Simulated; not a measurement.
## Geometry relaxation, with input and output: SnO (part 1 of 3)

SnO (slab, 8 atoms in the cell), computed with DFT PBE+D3(BJ), scalar-relativistic, plane waves, PAW, PAW set soft_1, no spin polarisation.

The input holds or restrains some coordinates. Forces given for the steps count only the free coordinates. Figures and captions count atoms from 1; the log counts them from 0 in places.

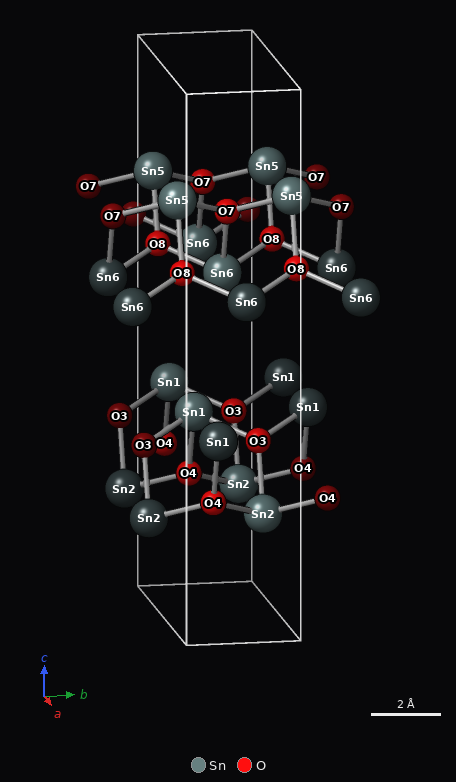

The starting structure (ball-and-stick view of the 2 × 1 repeat of the cell, with the vacuum cut short, seen slightly off an axis; neighbours outside the cell are drawn fainter; atoms are numbered from 1 in the order of the input). An atom can appear more than once, as a periodic image. Near neighbours in the periodic cell (some may lie outside the picture): Sn has 3 O at 2.15 to 2.17 Å; O has 3 Sn at 2.15 to 2.17 Å.

## The input
```yaml
crystal:
  lattice:
    - [3.9358458553, 0.0, 0.0]
    - [0.0, 3.3769332872, 0.0]
    - [0.0, 0.0, 22.828166116]
  atoms:
    - { symbol: Sn, position: [0.1287863884, 0.25, 0.3137641049] }
    - { symbol: Sn, position: [0.6287863884, 0.75, 0.1971249016] }
    - { symbol: O, position: [0.4312136116, 0.75, 0.2848619058] }
    - { symbol: O, position: [-0.0687863884, 0.25, 0.226058656] }
    - { symbol: Sn, position: [0.6287863884, 1.0, 0.6109267926] }
    - { symbol: Sn, position: [0.1287863884, 0.5, 0.4942861658] }
    - { symbol: O, position: [0.3263591652, 0.5, 0.5819915708] }
    - { symbol: O, position: [0.8263591652, 1.0, 0.5231886414] }
basis:
  ecutwfc: 420
kpoints:
  mp_grid: { grid: [7, 8, 1] }
hamiltonian:
  xc: pbe
  pseudopotentials: { kind: paw, paw: { folder: soft_1 } }
  dispersion: d3bj
scf:
  occupations: { method: gaussian, width: 0.05 }
output:
  forces: true
  eigenvalues: true
  write_density: true
  write_potential: true
  elf: true
  volumetric_format: npy
relax:
  adjacent_minimum: "off"
  f_tol: 0.003
  max_steps: 20
  constraints: [{ site: 1 }, { sites: [0, 2, 3, 4, 5, 6, 7], fix: xy }]
efield:
  axis: 3
  dipole_correction: true
  ramp_width: 0.04
```

Hardware: 1 thread of AMD EPYC (Zen 5), 64 GiB of memory available, shared host.

Run as:
```bash
dft run input.yaml --threads 1 --pin off --max-ram 3072MiB --backend cpu --events-out ev --progress --plain --runs-dir out
```

## The program's output
```
Engine: dft, x86_64-unknown-linux-gnu
Pseudopotentials: kind: paw
Pseudopotential: Sn, paw, valence charge 14, recommended cutoff 420 eV (normal), [file]
Pseudopotential: O, paw, valence charge 6, recommended cutoff 420 eV (normal), [file]
Functional definition: PBE
  parameter kappa = 0.804
  parameter beta = 0.06672455060314922
  exchange = pbe_x(kappa = kappa, mu = beta*pi^2/3)
  correlation = pbe_c(beta = beta)
Crystal: 8 atoms, lattice volume = 303.411 Å³
Basis set: ecut = 420 eV, 5987 PW (Γ), exchange–correlation on 54×48×320 points (8 copies of the dense FFT grid, shifted against one another)
Bands: 48, of which v1, the nominal top of the filled ones, is band 40 counted from 1 (39 counted from 0)
Symmetry: 1 space group operations
k-points: 29 of 56 (time reversal used)
Non-local potential: Sn, projectors of the file, l = 0: 2, l = 1: 2, l = 2: 2, l = 3: 1
Non-local potential: O, projectors of the file, l = 0: 2, l = 1: 2, l = 2: 1
PAW form: soft (Blöchl's): semilocal exchange-correlation on the pseudo side does not see the compensation charge
PAW one-centre angular grid: Sn, 590 points (default); XC on 64 Gauss nodes
PAW one-centre angular grid: O, 110 points (default); XC on 64 Gauss nodes
Initial density: superposition of atomic densities (neutral atoms: chi_scale 0, normalization atom)
Initial wavefunctions: pseudopotential atomic-orbital guess
Functional: x = pbe(κ = 0.804, μ = 0.2195149727645171), c = pbe(β = 0.06672455060314922)
SCF iter   1: F=—  HF=-26375.863046 eV  |F-HF|=—  |Δ(HF+E_count)|=         —  Δρ=9.57e-2  dr2=3.29e1  ethr=3.10e-3  p=0.000 e·Å  D=7.55e-7 V/Å  ΔV_dip=-0.00 eV  dr2_dipole=9.59e-9  V_vac-E_F(+/−)=6.06/6.06 eV  ⟨swp⟩=7.2  Hψ=5526  notcnv=0
efield: sawtooth ramp at fractional position 0.8840 (placed from the atoms, in the widest stretch of the axis that holds none; the zero of the levels goes with the place), width 0.0400; the density the first Hamiltonian is built on has a dipole p = 0.000 e·Å; the dipole correction subtracts the counter field D = 7.55e-7 V/Å, which shifts the + side's vacuum level by -0.00 eV against the − side's; the planar-averaged density in the ramp window peaks in size at 1.5e-6 e/Å³
preconditioner: auto → Resta (q_TF=auto, 2.185 Å⁻¹)  ε∞=2.1  [insulator: Δε(μ)=2.516 eV  Ē_g=17.965 eV  σ=0.050 eV  W_gap=1.00  n_scr=54 (ndim 8)  ℏωp=19.1 eV  f_vac=0.439  D(μ)=0.00/eV (n_scr^D=0)  ε∞_Penn≈2.1  vacuum switching on, ρ_ref=2.3e-2 e/Å³]
SCF iter   2: F=—  HF=-26369.735070 eV  |F-HF|=—  |Δ(HF+E_count)|=    6.13e0  Δρ=6.76e-2  dr2=9.89e0  ethr=3.10e-3  p=0.000 e·Å  D=2.92e-5 V/Å  ΔV_dip=-0.00 eV  dr2_dipole=8.52e-9  V_vac-E_F(+/−)=3.55/3.56 eV  ⟨swp⟩=5.0  Hψ=3727  notcnv=0  defer=92
SCF iter   3: F=—  HF=-26367.900298 eV  |F-HF|=—  |Δ(HF+E_count)|=    1.83e0  Δρ=1.50e-2  dr2=6.16e-1  ethr=3.10e-3  p=0.000 e·Å  D=1.13e-5 V/Å  ΔV_dip=-0.00 eV  dr2_dipole=4.51e-10  V_vac-E_F(+/−)=4.56/4.56 eV  ⟨swp⟩=3.2  Hψ=2503  notcnv=0  defer=86
SCF iter   4: F=—  HF=-26367.843561 eV  |F-HF|=—  |Δ(HF+E_count)|=   5.67e-2  Δρ=6.08e-3  dr2=2.16e-1  ethr=7.69e-4  p=-0.000 e·Å  D=-2.32e-5 V/Å  ΔV_dip=0.00 eV  dr2_dipole=1.40e-8  V_vac-E_F(+/−)=3.82/3.82 eV  ⟨swp⟩=3.3  Hψ=2132  notcnv=0  defer=85
SCF iter   5: F=—  HF=-26367.807144 eV  |F-HF|=—  |Δ(HF+E_count)|=   3.64e-2  Δρ=2.51e-3  dr2=3.13e-2  ethr=2.70e-4  p=0.000 e·Å  D=1.26e-5 V/Å  ΔV_dip=-0.00 eV  dr2_dipole=2.54e-11  V_vac-E_F(+/−)=4.10/4.10 eV  ⟨swp⟩=2.8  Hψ=1799  notcnv=0  defer=85
SCF iter   6: F=—  HF=-26367.801413 eV  |F-HF|=—  |Δ(HF+E_count)|=   5.73e-3  Δρ=9.64e-4  dr2=3.43e-3  ethr=3.91e-5  p=0.000 e·Å  D=1.29e-5 V/Å  ΔV_dip=-0.00 eV  dr2_dipole=4.18e-9  V_vac-E_F(+/−)=4.12/4.12 eV  ⟨swp⟩=2.2  Hψ=1847  notcnv=0  defer=85
SCF iter   7: F=—  HF=-26367.801351 eV  |F-HF|=—  |Δ(HF+E_count)|=   6.18e-5  Δρ=7.03e-4  dr2=2.16e-3  ethr=4.29e-6  p=-0.000 e·Å  D=-1.05e-5 V/Å  ΔV_dip=0.00 eV  dr2_dipole=9.66e-9  V_vac-E_F(+/−)=4.17/4.17 eV  ⟨swp⟩=2.1  Hψ=1897  notcnv=0  defer=85
SCF iter   8: F=—  HF=-26367.801042 eV  |F-HF|=—  |Δ(HF+E_count)|=   3.09e-4  Δρ=3.33e-4  dr2=5.36e-4  ethr=2.69e-6  p=0.000 e·Å  D=7.82e-6 V/Å  ΔV_dip=-0.00 eV  dr2_dipole=2.13e-13  V_vac-E_F(+/−)=4.17/4.17 eV  ⟨swp⟩=2.0  Hψ=1539  notcnv=0  defer=85
SCF iter   9: F=—  HF=-26367.800943 eV  |F-HF|=—  |Δ(HF+E_count)|=   9.93e-5  Δρ=3.33e-5  dr2=3.94e-6  ethr=6.70e-7  p=0.000 e·Å  D=5.80e-6 V/Å  ΔV_dip=-0.00 eV  dr2_dipole=4.45e-11  V_vac-E_F(+/−)=4.15/4.15 eV  ⟨swp⟩=2.0  Hψ=1722  notcnv=0  defer=85
SCF iter  10: F=—  HF=-26367.800947 eV  |F-HF|=—  |Δ(HF+E_count)|=   4.00e-6  Δρ=8.34e-6  dr2=1.55e-7  ethr=2.81e-10  p=0.000 e·Å  D=8.29e-6 V/Å  ΔV_dip=-0.00 eV  dr2_dipole=4.59e-11  V_vac-E_F(+/−)=4.15/4.15 eV  ⟨swp⟩=21.2  Hψ=13975  notcnv=0
SCF iter  11: F=-26367.800947 eV  HF=-26367.800947 eV  |F-HF|=2.19e-8  |Δ(HF+E_count)|=   9.84e-8  Δρ=3.03e-6  dr2=2.72e-8  ethr=1.93e-10  p=0.000 e·Å  D=4.62e-6 V/Å  ΔV_dip=-0.00 eV  dr2_dipole=1.81e-10  V_vac-E_F(+/−)=4.15/4.15 eV  ⟨swp⟩=8.7  Hψ=10142  notcnv=0
SCF 1 converged in 11 iterations: F = -26367.800947 eV  dr2 = 2.72e-8
  greatest PAW one-centre occupation: 0.993 electrons in one spin orbital (limit 2), on the Sn atom at site 5 (counted from 0), in its partial waves of l = 2
relax step   1: F+E_penalty+E_count = -26367.80094724 eV  Δ(F+E_penalty+E_count) = +0.000e0 eV  max|allowed force component| = 4.192e-2 eV/Å  Δτ_max = 0.0000 Å  (11 SCF iters, dr2 threshold 2.25e-7 eV, accepted)
Initial density: handed on by an earlier stage of this run
Initial wavefunctions: those handed on with the density
iter 1 solved again at ethr=1.19e-4 eV; its pass at ethr=3.10e-3 eV (dr2=9.54e-2 eV) is discarded
SCF iter   1: F=—  HF=-26367.830795 eV  |F-HF|=—  |Δ(HF+E_count)|=         —  Δρ=5.99e-3  dr2=9.85e-2  ethr=1.19e-4  p=0.000 e·Å  D=4.36e-6 V/Å  ΔV_dip=-0.00 eV  dr2_dipole=1.98e-4  V_vac-E_F(+/−)=4.19/4.19 eV  ⟨swp⟩=1.3  Hψ=4786  notcnv=0  defer=86
efield: sawtooth ramp at fractional position 0.8840 (handed on by an earlier solve), width 0.0400; the density the first Hamiltonian is built on has a dipole p = 0.000 e·Å; the dipole correction subtracts the counter field D = 4.36e-6 V/Å, which shifts the + side's vacuum level by -0.00 eV against the − side's; the planar-averaged density in the ramp window peaks in size at 2.7e-6 e/Å³
preconditioner: auto → Resta (q_TF=auto, 2.185 Å⁻¹)  ε∞=2.2  [insulator: Δε(μ)=2.039 eV  Ē_g=17.476 eV  σ=0.050 eV  W_gap=1.00  n_scr=54 (ndim 8)  ℏωp=19.1 eV  f_vac=0.467  D(μ)=0.00/eV (n_scr^D=0)  ε∞_Penn≈2.2  vacuum switching on, ρ_ref=2.2e-2 e/Å³]
SCF iter   2: F=—  HF=-26367.806989 eV  |F-HF|=—  |Δ(HF+E_count)|=   2.38e-2  Δρ=3.00e-3  dr2=2.02e-2  ethr=1.19e-4  p=0.004 e·Å  D=2.42e-3 V/Å  ΔV_dip=-0.06 eV  dr2_dipole=2.88e-5  V_vac-E_F(+/−)=4.10/4.16 eV  ⟨swp⟩=2.0  Hψ=1981  notcnv=0  defer=86
SCF iter   3: F=—  HF=-26367.806694 eV  |F-HF|=—  |Δ(HF+E_count)|=   2.95e-4  Δρ=2.13e-3  dr2=1.25e-2  ethr=2.52e-5  p=-0.004 e·Å  D=-2.20e-3 V/Å  ΔV_dip=0.05 eV  dr2_dipole=2.73e-5  V_vac-E_F(+/−)=4.22/4.17 eV  ⟨swp⟩=2.0  Hψ=2030  notcnv=0  defer=86
SCF iter   4: F=—  HF=-26367.804531 eV  |F-HF|=—  |Δ(HF+E_count)|=   2.16e-3  Δρ=5.54e-4  dr2=5.39e-4  ethr=1.56e-5  p=-0.002 e·Å  D=-1.19e-3 V/Å  ΔV_dip=0.03 eV  dr2_dipole=1.93e-5  V_vac-E_F(+/−)=4.18/4.15 eV  ⟨swp⟩=2.0  Hψ=1951  notcnv=0  defer=86
SCF iter   5: F=—  HF=-26367.804635 eV  |F-HF|=—  |Δ(HF+E_count)|=   1.04e-4  Δρ=1.64e-4  dr2=2.08e-4  ethr=6.73e-7  p=0.002 e·Å  D=9.46e-4 V/Å  ΔV_dip=-0.02 eV  dr2_dipole=5.21e-5  V_vac-E_F(+/−)=4.14/4.16 eV  ⟨swp⟩=2.1  Hψ=2122  notcnv=0  defer=86
SCF iter   6: F=—  HF=-26367.804600 eV  |F-HF|=—  |Δ(HF+E_count)|=   3.47e-5  Δρ=5.04e-5  dr2=6.03e-6  ethr=2.60e-7  p=-0.001 e·Å  D=-4.11e-4 V/Å  ΔV_dip=0.01 eV  dr2_dipole=6.22e-11  V_vac-E_F(+/−)=4.17/4.16 eV  ⟨swp⟩=2.0  Hψ=1645  notcnv=0  defer=86
SCF iter   7: F=—  HF=-26367.804608 eV  |F-HF|=—  |Δ(HF+E_count)|=   8.22e-6  Δρ=3.20e-5  dr2=2.62e-6  ethr=7.54e-9  p=-0.001 e·Å  D=-4.17e-4 V/Å  ΔV_dip=0.01 eV  dr2_dipole=5.90e-9  V_vac-E_F(+/−)=4.17/4.16 eV  ⟨swp⟩=2.2  Hψ=2500  notcnv=0  defer=86
SCF iter   8: F=—  HF=-26367.804609 eV  |F-HF|=—  |Δ(HF+E_count)|=   2.30e-7  Δρ=9.71e-6  dr2=3.37e-7  ethr=3.27e-9  p=-0.001 e·Å  D=-3.67e-4 V/Å  ΔV_dip=0.01 eV  dr2_dipole=1.45e-8  V_vac-E_F(+/−)=4.17/4.16 eV  ⟨swp⟩=2.0  Hψ=1790  notcnv=0  defer=86
iter 9 did not close the SCF: its close was put off until two iterations running show no level that it waits for move by more than its bar (scf_convergence_deferred on its scf_iter line)
SCF iter   9: F=-26367.804609 eV  HF=-26367.804609 eV  |F-HF|=1.15e-8  |Δ(HF+E_count)|=   6.75e-8  Δρ=3.77e-6  dr2=4.42e-8  ethr=1.37e-10  p=-0.001 e·Å  D=-4.01e-4 V/Å  ΔV_dip=0.01 eV  dr2_dipole=2.66e-9  V_vac-E_F(+/−)=4.17/4.16 eV  ⟨swp⟩=19.4  Hψ=11658  notcnv=0
iter 10 did not close the SCF: its close was put off until two iterations running show no level that it waits for move by more than its bar (scf_convergence_deferred on its scf_iter line)
SCF iter  10: F=-26367.804609 eV  HF=-26367.804609 eV  |F-HF|=1.62e-9  |Δ(HF+E_count)|=   7.77e-9  Δρ=1.42e-6  dr2=5.56e-9  ethr=5.52e-11  p=-0.001 e·Å  D=-3.90e-4 V/Å  ΔV_dip=0.01 eV  dr2_dipole=9.08e-11  V_vac-E_F(+/−)=4.17/4.16 eV  ⟨swp⟩=8.2  Hψ=9807  notcnv=0
SCF iter  11: F=-26367.804609 eV  HF=-26367.804609 eV  |F-HF|=2.49e-9  |Δ(HF+E_count)|=   1.50e-9  Δρ=9.39e-7  dr2=2.90e-9  ethr=6.94e-12  p=-0.001 e·Å  D=-3.90e-4 V/Å  ΔV_dip=0.01 eV  dr2_dipole=1.92e-10  V_vac-E_F(+/−)=4.17/4.16 eV  ⟨swp⟩=7.9  Hψ=8910  notcnv=0
SCF 2 converged in 11 iterations: F = -26367.804609 eV  dr2 = 2.90e-9
relax step   2: F+E_penalty+E_count = -26367.80460868 eV  Δ(F+E_penalty+E_count) = -3.661e-3 eV  max|allowed force component| = 4.728e-2 eV/Å  Δτ_max = 0.1134 Å  (11 SCF iters, dr2 threshold 1.10e-7 eV, accepted)
```
